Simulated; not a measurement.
# BH8N2P: the cost of one run

Program: an electronic-structure code. Level of theory: RHF/6-31G*. These are calculated values, not measurements.

## (1) Starting point

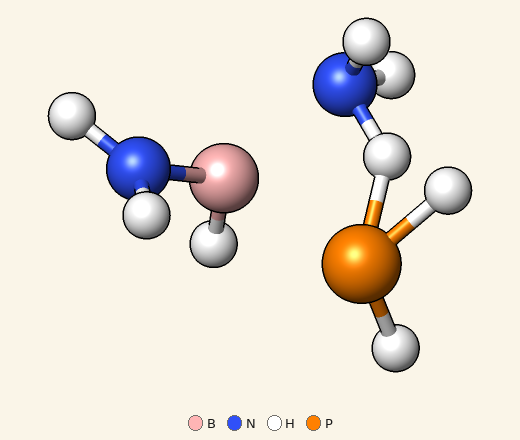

Start, viewed from a chosen angle; boron pink, nitrogen blue, hydrogen white, phosphorus orange.

Coordinates:

```xyz
12

B     0.0000    0.0000    0.0000
N     0.0000    0.0000    1.9000
H    -0.8770   -0.2713    2.4300
H     0.8770    0.2713    2.4300
N     1.3423    0.0000   -0.7750
H     1.8089   -0.9179   -1.0268
H     1.7937    0.9179   -1.0532
H    -1.0305    0.0000   -0.5950
P    -0.2764    2.0790    0.6969
H    -1.5961    2.5082    0.3960
H    -0.0678    2.1402    2.1001
H    -0.1504    1.1309    1.7636
```

## (2) Pulling towards end A

Springs on the bonds that form and break draw the guess towards this end; the thresholds are loose.

The input, input.yaml:

```yaml
crystal:
  periodic: [false, false, false]
  atoms:
    - { symbol: B, position_ang: [0.0, 0.0, 0.0] }
    - { symbol: "N", position_ang: [0.0, 0.0, 1.9] }
    - { symbol: H, position_ang: [-0.877, -0.2713, 2.43] }
    - { symbol: H, position_ang: [0.877, 0.2713, 2.43] }
    - { symbol: "N", position_ang: [1.3423, 0.0, -0.775] }
    - { symbol: H, position_ang: [1.8089, -0.9179, -1.0268] }
    - { symbol: H, position_ang: [1.7937, 0.9179, -1.0532] }
    - { symbol: H, position_ang: [-1.0305, 0.0, -0.595] }
    - { symbol: P, position_ang: [-0.2764, 2.079, 0.6969] }
    - { symbol: H, position_ang: [-1.5961, 2.5082, 0.396] }
    - { symbol: H, position_ang: [-0.0678, 2.1402, 2.1001] }
    - { symbol: H, position_ang: [-0.1504, 1.1309, 1.7636] }
basis:
  gaussian: { orbitals: "6-31G*" }
hamiltonian:
  xc: hf
relax:
  f_tol: 0.15
  max_steps: 25
  restrain:
    - { distance: [0, 8], at: 3.11, k: 30.0 }
    - { distance: [11, 1], at: 2.26, k: 30.0 }
    - { distance: [0, 1], at: 1.55, k: 30.0 }
    - { distance: [11, 8], at: 1.42, k: 30.0 }
```

On the command line:

```console
$ dft run input.yaml --threads 1 --pin off --max-ram 2048MiB --backend cpu --events-out ev --progress --plain --runs-dir out
```

Q: Estimate wall time and peak memory on 1 thread of Arm Neoverse V2, shared host.

About 24 s, with a peak of 0.14 GiB.
